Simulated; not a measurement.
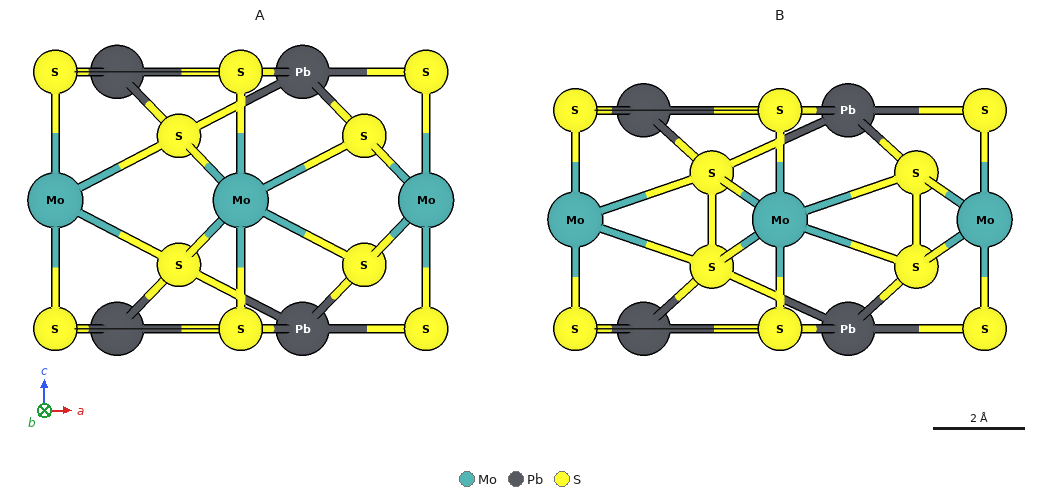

Two geometries of crystalline MoPbS3 (a generated structure, set up in P-6m2) (coarse preliminary run), drawn at one scale. One is the start of a relaxation, the other its converged end. A ball-and-stick model of the cell of the calculation, repeated 2 × 1 × 1 with one cell outlined, seen along the b axis.

Method: DFT PBE, scalar-relativistic, plane waves, PAW. Settings: plane-wave cutoff 420 eV; k-point mesh 6 × 6 × 4; occupations gaussian; smearing width 0.1 eV; collinear spin; cell and atoms relaxed; force threshold 0.04 eV/Å; at most 70 steps.

Which of the two is the end point?

Answer. Structure B is the relaxed one. The largest moves relative to the cell, 0.17 Å, are those of S atoms. Pb and Mo stay in place. Cell: a = b 4.712 → 5.201 Å (+10.4 %), c 5.655 → 4.809 Å (−15.0 %). Volume +3.6 %. Some distances before and after: S–S 2.840 → 2.068 Å, Mo–S 2.827 → 2.404 Å, Pb–S 2.720 → 3.003 Å, Pb–S 3.063 → 3.301 Å. New near contacts form: S–S (2.84 → 2.07 Å). Bond angles that change, for instance: Mo–S–Mo 100.3° → 109.9°. The space group stays P-6m2 (No. 187). Over 8 accepted moves (10 points after the start) the energy falls by 1.395 eV per cell of the calculation. Largest force component: 2 eV/Å at the start, 0.0051 eV/Å at the end. Pressure: 0.91 GPa at the start and 0.07 GPa at the end. The line search rejected the trial step at point 7 of the run, counted from 0. The SCF was repeated once at an unchanged geometry on a basis and grid sized afresh for the cell, which shifted the energy by 3.2 meV per cell of the calculation at most. The run took 2.6 min on 1 thread of Arm Neoverse V2 (shared host), peak memory 0.42 GiB.
